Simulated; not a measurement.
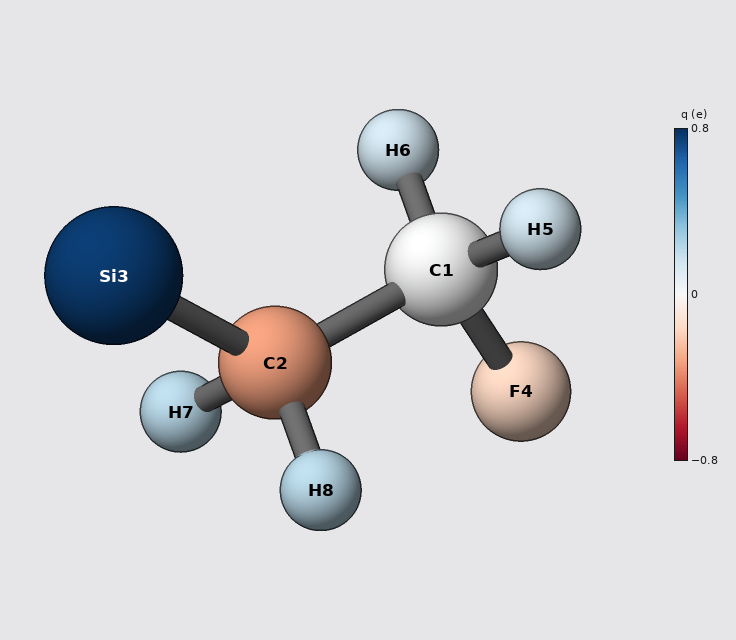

Atoms are coloured by their Mulliken charges. State: charge +1, singlet. The geometry was computed by an optimisation with PBE0-D4/def2-TZVP. No frequency run is at hand to confirm it as a minimum. Method: RKS PBE0-D4/def2-TZVP.

Q: Which atom carries the highest charge (most positive or least negative)?

A: Si3 (0.76 e).

Q: And the lowest?

A: C2 (−0.33 e).

Give the Mulliken charges atom by atom.

```tsv
atom	value (e)
C1	0.00
C2	−0.33
Si3	0.76
F4	−0.17
H5	0.15
H6	0.15
H7	0.22
H8	0.22
```

Mulliken values depend strongly on the basis set and can even reverse the polarity of a bond.

Run time: a run of the PBE0-D4/def2-TZVP calculation behind this (8 atoms in its input) took 78 s on 2 threads of Arm Neoverse V1. The host was shared with other jobs. The program was a development build.
